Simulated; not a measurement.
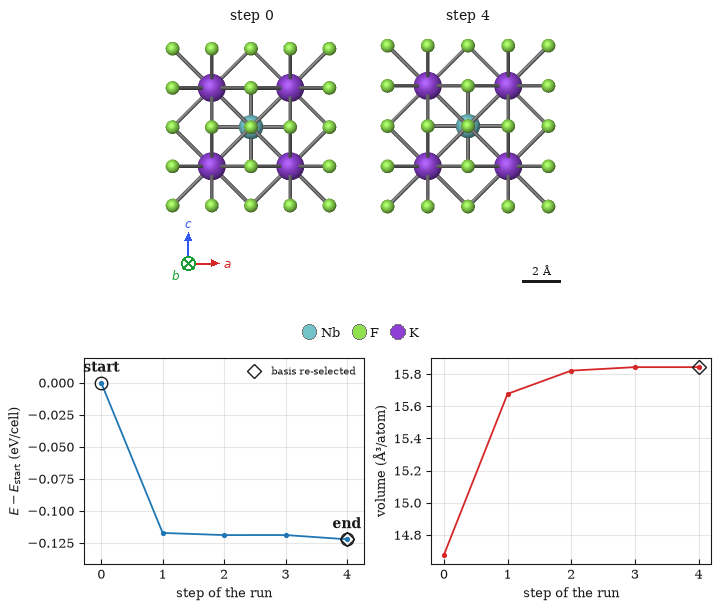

First and last geometry of a relaxation of crystalline KNbF$_{3}$ (a generated structure, set up in Pm-3m), with the history of the run. Style: ball-and-stick. Shown: the cell of the calculation, along the b axis.

The start is a swapped structure.

Theory: DFT, PAW plane waves, r2SCAN. (plane-wave cutoff 500 eV; k-point mesh 6 × 6 × 6; occupations cold; smearing width 0.0369 eV; no spin polarisation; cell and atoms relaxed; force threshold 0.03 eV/Å; at most 60 steps)

> Did the run converge, and what did it change?

It converged. The atoms keep their places relative to the cell (all moves are under 0.005 Å). The drawn cell changes as follows: a = b = c 4.187 → 4.295 Å (+2.6 %); the volume changes by +8.0 %. Some distances before and after: F–K 2.960 → 3.037 Å, F–Nb 2.093 → 2.147 Å. The space group stays Pm-3m (No. 221). The energy falls by 0.122 eV per cell of the calculation in 3 accepted moves (4 points after the start). All forces vanish by symmetry, so only the cell relaxes. Pressure: 7.26 GPa at the start and −0.04 GPa at the end. At 1 point the geometry stayed and the basis and grid were re-selected for the new cell (energy shift of 3.3 meV per cell of the calculation at most each time). The run took roughly 50 core-seconds on a shared host.

Limits of the set-up: an odd number of electrons was run without spin polarisation, which fails if the electron would localise.
